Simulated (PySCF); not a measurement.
## Electronic structure of CsH in real space

```xyz
2

Cs    0.0000    0.0000   -0.0186
H     0.0000    0.0000    2.4594
```

Method: PBE0/x2c-TZVPall, spin-free X2C-1e, Gaussian nucleus, at a bond length of 2.478 Å (PySCF 2.14.0).

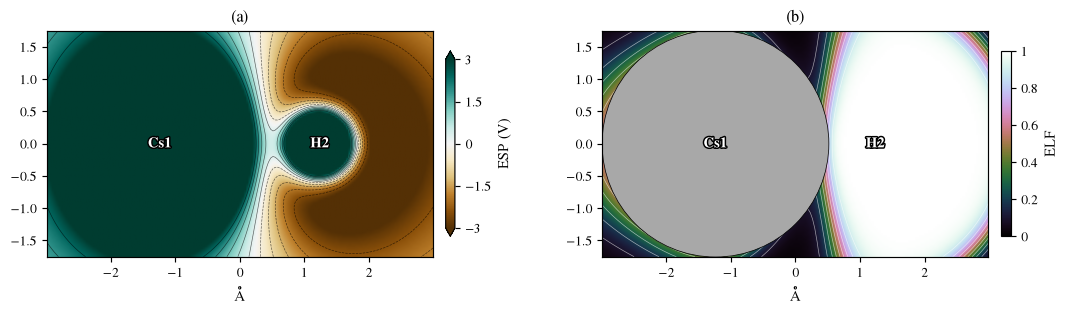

Figure 1. (a) molecular electrostatic potential; (b) ELF on a plane that holds the molecular axis. Grey discs cover the atomic cores in the ELF map.

> What does the map show?

The plane passes through Cs and H nuclei. Cs–H (2.48 Å): the ELF climbs to about 1 towards the hydrogen. In this plane, outside the dense part of the molecule, the potential is most negative (−3.8 V) near H2.

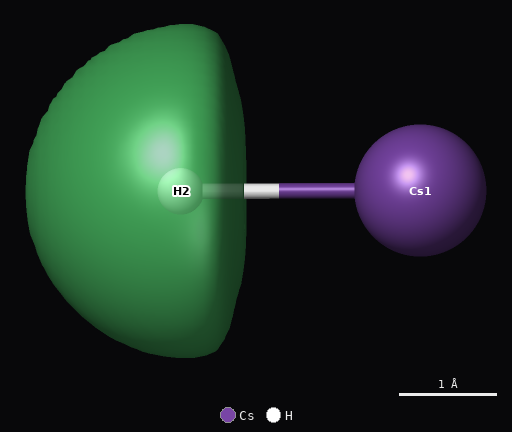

Figure 2. Isosurface of the ELF at 0.75 (green), seen from one side. Core shells and regions of very low density are left out.

> Where are the electrons localised?

The surface consists of one region around a hydrogen nucleus.

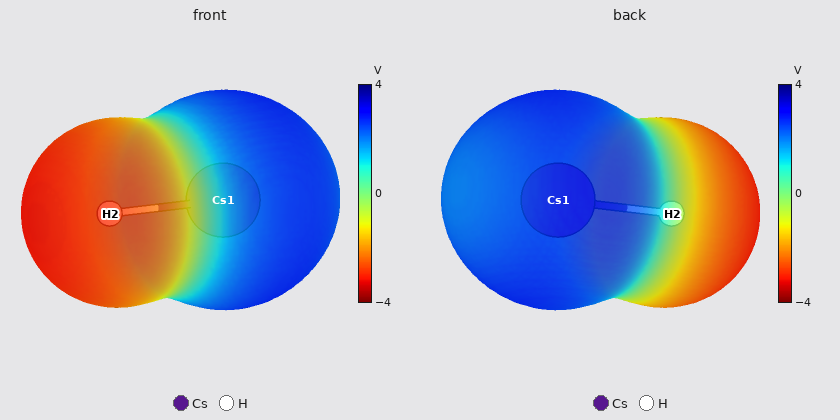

Figure 3. The electrostatic potential painted on the density surface at 0.002 e/bohr³, seen from the front and from behind; the colour scale runs from red (negative) to blue (positive).

> Which sites attract a positive test charge, and which a negative one?

A positive charge is drawn to the negative regions and a negative charge to the positive ones. The most negative region (about −3.2 V) lies over H2, the most positive (about +2.7 V) over Cs1.
